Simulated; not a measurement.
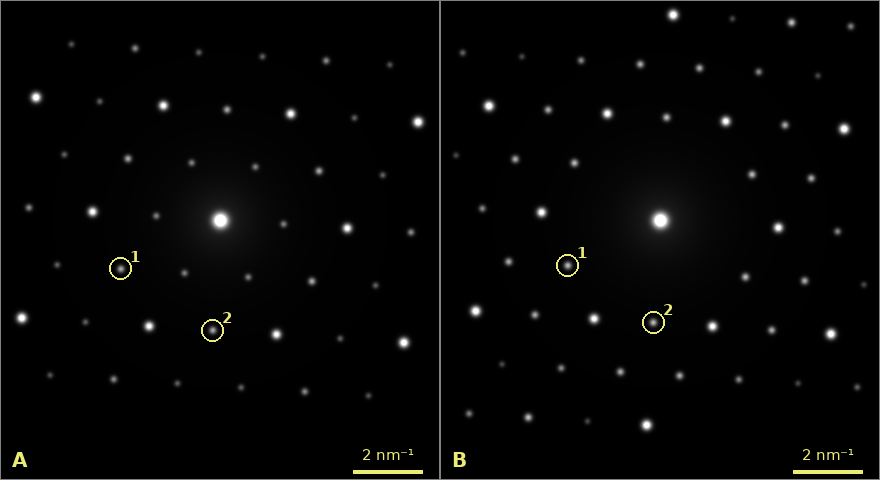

Kinematic electron diffraction patterns (300 kV, B = 0.5 Å², same scale) along [001] of the run's own cell, for the start and the end of one relaxation of TlGa3 with the program, DFT PBE, scalar-relativistic, plane waves, PAW. k mesh 6×6×8. The start is a generated model structure, and the relaxation ends in the nearest stationary point of its symmetry, not necessarily the ground state. Spot 1 is -2 1 0 and spot 2 is -1 -1 0 in both.

Start structure:

```
Tl Ga
1.0
     6.20384    0.00000    0.00000
    -3.10192    5.37268    0.00000
     0.00000    0.00000    4.97954
Tl Ga
2 6
Direct
  0.33333 0.66667 0.25000
  0.66667 0.33333 0.75000
  0.83300 0.66600 0.25000
  0.16700 0.83300 0.75000
  0.33400 0.16700 0.25000
  0.16700 0.33400 0.75000
  0.83300 0.16700 0.25000
  0.66600 0.83300 0.75000
```

> Which pattern belongs to the start structure, and which to the relaxed one?

A is the start: its cell gives d(1) = 3.102 Å, d(2) = 3.102 Å and an angle of 60.0°. B is the relaxed structure, with d(1) = 3.337 Å (+7.6 %), d(2) = 3.337 Å (+7.6 %) and 60.0°.

> Name reflections whose intensity changes strongly on relaxation.

1 -1 0 fades out of sight; 1 -3 0 goes from 1.8 to 13 % of the strongest spot.

> Summarise the relaxation behind the change.

The volume changed by +10.5 % to 22.92 Å³ an atom; with the mean shift removed, the atoms moved by up to 0.21 Å relative to the cell; the space group stayed P6_3/mmc (No. 194); the free energy fell by 50 meV an atom. Relaxed cell: a = 6.673 Å, b = 6.673 Å, c = 4.755 Å, α = 90.00°, β = 90.00°, γ = 120.00°.

Timing: the PBE cell relaxation behind this (8 atoms in its input) took 2.7 min of wall time on one thread of Intel Xeon 6975P-C (Granite Rapids), with a peak memory of 0.65 GiB. Launch command: `dft run input.yaml --threads 1 --pin off --max-ram 2560MiB --backend cpu --events-out ev --progress --plain --runs-dir out`. The host was shared, and the program was a development build.
